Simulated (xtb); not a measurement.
Run report: C5H15MoO5, calculation of the molecule and its ions

- system: C5H15MoO5 (Mo(OMe)5), multiplicity 2
- method: GFN1-xTB (xtb 6.7.1)

The geometry was optimised with GFN1-xTB.

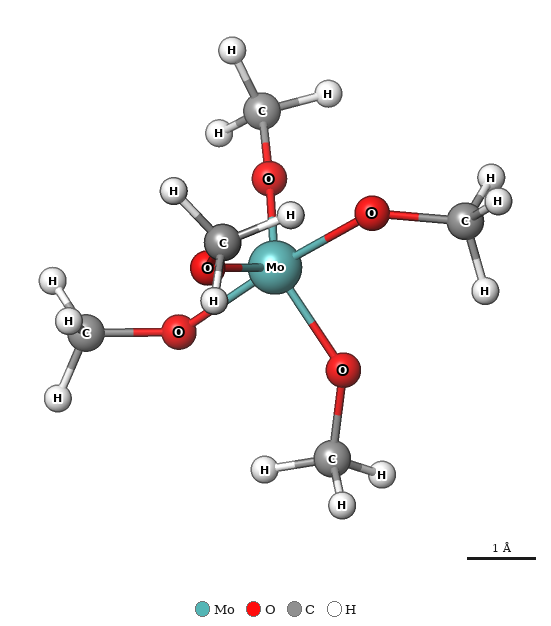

*The structure as given in the input (ball-and-stick view, seen at a tilt). Sticks mark near contacts.*

Input file (struc.tmol)
```
$coord
     -0.199819640418      0.110265519372      0.028818323401  mo
      0.516443252599     -0.647609142909      3.512604023193  o
      2.174167700904      0.427720611048      5.268386360105  c
      3.895991659357      1.167170443614      4.348770038818  h
      2.753236477274     -0.991898345555      6.674550466701  h
      1.260692989522      1.999481417944      6.288460522178  h
     -0.646607588063      0.619036483905     -3.543557737115  o
     -2.097255847632     -0.668944150856     -5.337984973275  c
     -2.073709860119     -2.729539311671     -5.002955428640  h
     -1.353705309376     -0.318626721873     -7.248649263362  h
     -4.081902915498     -0.029989953598     -5.297828293127  h
      3.114589906824      1.218060768150     -0.300504248338  o
      4.654811184701      2.004432500391     -2.307280009123  c
      3.634264591097      1.963387648964     -4.122758794312  h
      6.311382900070      0.759046292478     -2.455453434555  h
      5.330709527696      3.941590750744     -1.975349615333  h
     -2.678856857008      2.178514070991      0.811240528041  o
     -4.632039984899      3.764580104651      1.564107416092  c
     -6.357548909295      3.367775413002      0.474736997028  h
     -4.112629862284      5.754253844008      1.264132291068  h
     -5.058853527407      3.495936638774      3.582542787066  h
     -0.387431650071     -3.313389095135     -0.566709967514  o
     -0.059431886619     -5.549766580062      0.808991753952  c
      1.489708898565     -6.664837274420     -0.011980863630  h
     -1.789778509894     -6.698984625492      0.739260859954  h
      0.393535465453     -5.157629511941      2.804410260728  h
$end
```

File .CHRG
```
0
```

File .UHF
```
1
```

Run on 1 thread of Intel Xeon @ 2.70GHz, 189 GiB of memory available, shared host.

Command:
```bash
xtb --gfn 1 --vipea --acc 0.1 -- struc.tmol > run.log 2> xtb.err
```

Output
```
* xtb version 6.7.1
   ID    Z sym.   atoms
    1   42 mo     1
    2    8 o      2, 7, 12, 17, 22
    3    6 c      3, 8, 13, 18, 23
    4    1 h      4-6, 9-11, 14-16, 19-21, 24-26

           -------------------------------------------------
          |                Calculation Setup                |
           -------------------------------------------------

          program call               : xtb --gfn 1 --vipea --acc 0.1 -- struc.tmol
          coordinate file            : struc.tmol
          omp threads                :                     1

           -------------------------------------------------
          |                 G F N 1 - x T B                 |
           -------------------------------------------------

      * Hamiltonian:
        H0-scaling (s, p, d)           1.850000    2.250000    2.000000
        zeta-weighting                 0.000000
      * Dispersion:
        s8                             2.400000
        a1                             0.630000
        a2                             5.000000
        s9                             0.000000
      * Repulsion:
        kExp                           1.500000
        rExp                           1.000000
      * Coulomb:
        alpha                          2.000000
        third order                    atomic
        anisotropic                    false
      * Halogen bond correction:
        rad-scale                      1.300000
        damping                        0.440000

          ...................................................
          :                      SETUP                      :
          :.................................................:
          :  # basis functions                  80          :
          :  # atomic orbitals                  79          :
          :  # shells                           53          :
          :  # electrons                        71          :
          :  # halogen bonds                     0          :
          :  max. iterations                   250          :
          :  Hamiltonian                  GFN1-xTB          :
          :  restarted?                      false          :
          :  GBSA solvation                  false          :
          :  PC potential                    false          :
          :  electronic temp.          300.0000000     K    :
          :  accuracy                    0.1000000          :
          :  -> integral cutoff          0.3500000E+02      :
          :  -> integral neglect         0.1000000E-08      :
          :  -> SCF convergence          0.1000000E-06 Eh   :
          :  -> wf. convergence          0.2000000E-05 e    :
          :  Broyden damping             0.4000000          :
          :  net charge                          0          :
          :  unpaired electrons                  1          :
          ...................................................

 iter      E             dE          RMSdq      gap      omega  full diag
   1    -44.5534966 -0.445535E+02  0.763E+00    1.15       0.0  T
   2    -44.6717185 -0.118222E+00  0.441E+00    1.18       1.0  T
   3    -44.6749626 -0.324410E-02  0.123E+00    1.22       1.0  T
   4    -44.6771264 -0.216373E-02  0.581E-02    1.19       1.0  T
   5    -44.6772888 -0.162472E-03  0.134E-02    1.20       1.5  T
   6    -44.6772937 -0.485318E-05  0.381E-03    1.20       5.1  T
   7    -44.6772939 -0.160514E-06  0.161E-03    1.20      12.2  T
   8    -44.6772939 -0.762570E-08  0.280E-04    1.20      70.1  T
   9    -44.6772939 -0.216950E-09  0.955E-05    1.20     205.4  T
  10    -44.6772939 -0.406359E-10  0.860E-06    1.20    2279.6  T
  11    -44.6772939 -0.873968E-12  0.221E-06    1.20    8859.9  T

   *** convergence criteria satisfied after 11 iterations ***

         #    Occupation            Energy/Eh            Energy/eV
      -------------------------------------------------------------
         1        2.0000           -0.7787030             -21.1896
       ...           ...                  ...                  ...
        30        2.0000           -0.4417093             -12.0195
        31        2.0000           -0.4390135             -11.9462
        32        2.0000           -0.4371637             -11.8958
        33        2.0000           -0.4249323             -11.5630
        34        2.0000           -0.4193503             -11.4111
        35        2.0000           -0.4167393             -11.3401
        36        1.0000           -0.2787938              -7.5864 (HOMO)
        37                         -0.2346370              -6.3848 (LUMO)
        38                         -0.2118722              -5.7653
        39                         -0.1839840              -5.0065
        40                         -0.1354388              -3.6855
        41                         -0.1166528              -3.1743
       ...                                ...                  ...
        79                          0.8342554              22.7012
      -------------------------------------------------------------
                  HL-Gap            0.0441567 Eh            1.2016 eV
             Fermi-level           -0.3022410 Eh           -8.2244 eV

 SCC (total)                   0 d,  0 h,  0 min,  0.075 sec
 SCC setup                      ...        0 min,  0.000 sec (  0.487%)
 Dispersion                     ...        0 min,  0.000 sec (  0.266%)
 classical contributions        ...        0 min,  0.000 sec (  0.101%)
 integral evaluation            ...        0 min,  0.017 sec ( 22.816%)
 iterations                     ...        0 min,  0.021 sec ( 27.700%)
 molecular gradient             ...        0 min,  0.035 sec ( 47.452%)
 printout                       ...        0 min,  0.001 sec (  1.143%)

         :::::::::::::::::::::::::::::::::::::::::::::::::::::
         ::                     SUMMARY                     ::
         :::::::::::::::::::::::::::::::::::::::::::::::::::::
         :: total energy             -44.377346517208 Eh    ::
         :: gradient norm              0.000102908425 Eh/a0 ::
         :: HOMO-LUMO gap              1.201565777406 eV    ::
         ::.................................................::
         :: SCC energy               -44.677293867772 Eh    ::
         :: -> electrostatic           0.351012000801 Eh    ::
         :: repulsion energy           0.311890353715 Eh    ::
         :: dispersion energy         -0.011943003151 Eh    ::
         :: halogen bond corr.         0.000000000000 Eh    ::
         :: add. restraining           0.000000000000 Eh    ::
         :: total charge              -0.000000000000 e     ::
         :::::::::::::::::::::::::::::::::::::::::::::::::::::

           -------------------------------------------------
          |        vertical delta SCC IP calculation        |
           -------------------------------------------------

 iter      E             dE          RMSdq      gap      omega  full diag
   1    -44.2747503 -0.442748E+02  0.163E+00    3.75       0.0  T
   2    -44.3023716 -0.276213E-01  0.543E-01    3.15       1.0  T
   3    -44.3034834 -0.111174E-02  0.348E-01    3.14       1.0  T
   4    -44.3034734  0.993101E-05  0.842E-02    3.11       1.0  T
   5    -44.3035271 -0.536796E-04  0.100E-02    3.14       2.0  T
   6    -44.3035292 -0.212489E-05  0.281E-03    3.13       7.0  T
   7    -44.3035293 -0.249475E-07  0.143E-03    3.13      13.7  T
   8    -44.3035293 -0.772527E-08  0.191E-04    3.13     102.8  T
   9    -44.3035293 -0.221782E-09  0.578E-05    3.13     339.5  T
  10    -44.3035293 -0.416804E-10  0.109E-05    3.13    1799.5  T
  11    -44.3035293 -0.134293E-11  0.247E-06    3.13    7937.7  T
     SCC iter.                  ...        0 min,  0.022 sec
     gradient                   ...        0 min,  0.042 sec
------------------------------------------------------------------------
empirical IP shift (eV):    4.8455
delta SCC IP (eV):    5.3251
------------------------------------------------------------------------
           -------------------------------------------------
          |        vertical delta SCC EA calculation        |
           -------------------------------------------------

 iter      E             dE          RMSdq      gap      omega  full diag
   1    -44.7544673 -0.447545E+02  0.317E+00    1.22       0.0  T
   2    -44.8565088 -0.102042E+00  0.127E+00    1.18       1.0  T
   3    -44.8607275 -0.421871E-02  0.609E-01    1.18       1.0  T
   4    -44.8606868  0.407417E-04  0.922E-02    1.18       1.0  T
   5    -44.8608359 -0.149118E-03  0.797E-03    1.18       2.5  T
   6    -44.8608362 -0.289561E-06  0.376E-03    1.18       5.2  T
   7    -44.8608362 -0.418708E-07  0.579E-04    1.18      33.9  T
   8    -44.8608362 -0.123367E-08  0.168E-04    1.18     116.7  T
   9    -44.8608362 -0.210633E-09  0.237E-05    1.18     828.0  T
  10    -44.8608362 -0.579092E-11  0.564E-06    1.18    3476.1  T
  11    -44.8608362 -0.369482E-12  0.695E-07    1.18   28205.6  T
     SCC iter.                  ...        0 min,  0.012 sec
     gradient                   ...        0 min,  0.022 sec
------------------------------------------------------------------------
empirical EA shift (eV):    4.8455
delta SCC EA (eV):    0.1489
------------------------------------------------------------------------
           -------------------------------------------------
          |                Property Printout                |
           -------------------------------------------------

    * Orbital Energies and Occupations

         #    Occupation            Energy/Eh            Energy/eV
      -------------------------------------------------------------
         1        2.0000           -0.6040744             -16.4377
       ...           ...                  ...                  ...
        24        2.0000           -0.3606822              -9.8147
        25        2.0000           -0.3577412              -9.7346
        26        2.0000           -0.3094709              -8.4211
        27        2.0000           -0.3086719              -8.3994
        28        2.0000           -0.2888411              -7.8598
        29        2.0000           -0.2781993              -7.5702
        30        2.0000           -0.2716306              -7.3914
        31        2.0000           -0.2681438              -7.2966
        32        2.0000           -0.2671799              -7.2703
        33        2.0000           -0.2530702              -6.8864
        34        2.0000           -0.2484133              -6.7597
        35        2.0000           -0.2462617              -6.7011
        36        2.0000           -0.0883662              -2.4046 (HOMO)
        37                         -0.0450037              -1.2246 (LUMO)
        38                         -0.0300559              -0.8179
        39                         -0.0022612              -0.0615
        40                          0.0066857               0.1819
        41                          0.0265825               0.7233
        42                          0.0278645               0.7582
        43                          0.0294638               0.8018
        44                          0.0433207               1.1788
        45                          0.0585070               1.5921
        46                          0.0594779               1.6185
        47                          0.0793905               2.1603
       ...                                ...                  ...
        79                          1.0249987              27.8916
      -------------------------------------------------------------
                  HL-Gap            0.0433625 Eh            1.1800 eV
             Fermi-level           -0.0666849 Eh           -1.8146 eV

  Mulliken/CM5 charges         n(s)   n(p)   n(d)
     1mo    1.35585  2.11510   0.501  0.869  3.274
     2o    -0.65383 -0.83877   1.684  4.970  0.000
     3c     0.19700  0.07579   0.948  2.855  0.000
     4h    -0.00083  0.05997   1.001  0.000  0.000
     5h    -0.03682  0.02098   1.037  0.000  0.000
     6h    -0.02901  0.02863   1.029  0.000  0.000
     7o    -0.65352 -0.83877   1.684  4.970  0.000
     8c     0.19683  0.07559   0.949  2.854  0.000
     9h    -0.00238  0.05811   1.002  0.000  0.000
    10h    -0.03687  0.02096   1.037  0.000  0.000
    11h    -0.02817  0.02942   1.028  0.000  0.000
    12o    -0.61348 -0.81986   1.687  4.927  0.000
    13c     0.19306  0.07057   0.952  2.855  0.000
    14h     0.01380  0.07596   0.986  0.000  0.000
    15h    -0.02119  0.03694   1.021  0.000  0.000
    16h    -0.02687  0.03109   1.027  0.000  0.000
    17o    -0.59584 -0.84085   1.683  4.913  0.000
    18c     0.20745  0.08681   0.948  2.845  0.000
    19h    -0.00610  0.05187   1.006  0.000  0.000
    20h    -0.00560  0.05243   1.006  0.000  0.000
    21h    -0.00272  0.05523   1.003  0.000  0.000
    22o    -0.61331 -0.82547   1.685  4.928  0.000
    23c     0.19536  0.07301   0.951  2.853  0.000
    24h    -0.01922  0.03893   1.019  0.000  0.000
    25h    -0.02664  0.03130   1.027  0.000  0.000
    26h     0.01304  0.07501   0.987  0.000  0.000

Wiberg/Mayer (AO) data.
largest (>0.10) Wiberg bond orders for each atom

 ---------------------------------------------------------------------------
     #   Z sym  total        # sym  WBO       # sym  WBO       # sym  WBO
 ---------------------------------------------------------------------------
     1  42 mo   4.609 --    17 o    0.921    22 o    0.878    12 o    0.876
                             2 o    0.741     7 o    0.737
     2   8 o    1.905 --     3 c    0.994     1 mo   0.741
     3   6 c    3.966 --     2 o    0.994     5 h    0.979     6 h    0.971
                             4 h    0.961
     4   1 h    1.018 --     3 c    0.961
     5   1 h    1.026 --     3 c    0.979
     6   1 h    1.019 --     3 c    0.971
     7   8 o    1.903 --     8 c    0.995     1 mo   0.737
     8   6 c    3.967 --     7 o    0.995    10 h    0.980    11 h    0.970
                             9 h    0.961
     9   1 h    1.017 --     8 c    0.961
    10   1 h    1.027 --     8 c    0.980
    11   1 h    1.019 --     8 c    0.970
    12   8 o    1.997 --    13 c    0.979     1 mo   0.876
    13   6 c    3.958 --    12 o    0.979    16 h    0.978    15 h    0.977
                            14 h    0.958
    14   1 h    1.021 --    13 c    0.958
    15   1 h    1.021 --    13 c    0.977
    16   1 h    1.022 --    13 c    0.978
    17   8 o    2.038 --    18 c    0.985     1 mo   0.921
    18   6 c    3.948 --    17 o    0.985    20 h    0.976    19 h    0.975
                            21 h    0.972
    19   1 h    1.014 --    18 c    0.975
    20   1 h    1.014 --    18 c    0.976
    21   1 h    1.012 --    18 c    0.972
    22   8 o    2.000 --    23 c    0.981     1 mo   0.878
    23   6 c    3.957 --    22 o    0.981    25 h    0.978    24 h    0.977
                            26 h    0.959
    24   1 h    1.020 --    23 c    0.977
    25   1 h    1.021 --    23 c    0.978
    26   1 h    1.021 --    23 c    0.959
 ---------------------------------------------------------------------------

Topologies differ in total number of bonds
Writing topology from bond orders to xtbtopo.mol

 dipole moment from electron density (au)
     X       Y       Z
  -0.5232   0.3179   0.2126  total (Debye):    1.647

           -------------------------------------------------
          | TOTAL ENERGY              -44.560888865669 Eh   |
          | GRADIENT NORM               0.100275362069 Eh/α |
          | HOMO-LUMO GAP               1.179955006307 eV   |
           -------------------------------------------------

------------------------------------------------------------------------
------------------------------------------------------------------------
 total:
 *  cpu-time:     0 d,  0 h,  0 min,  0.213 sec
 * ratio c/w:     0.960 speedup
 SCF:
 *  cpu-time:     0 d,  0 h,  0 min,  0.194 sec
 * ratio c/w:     0.957 speedup
```

Standard error
```
normal termination of xtb
```

Results in brief

| quantity | value |
| --- | --- |
| outcome | converged |
| electrons treated | 71 |
| total energy | −44.377347 hartree |
| dispersion energy | −0.011943 hartree |
| basis functions | 80 |
| peak memory | 0.071 GiB |

Notes

Settings noted for this run: method = gfn1-xtb; task = vipea; x = {"accuracy": 0.1}; geo = {"prev": "A"}. Also noted for this run: no spin polarisation: high-spin states lie too high.
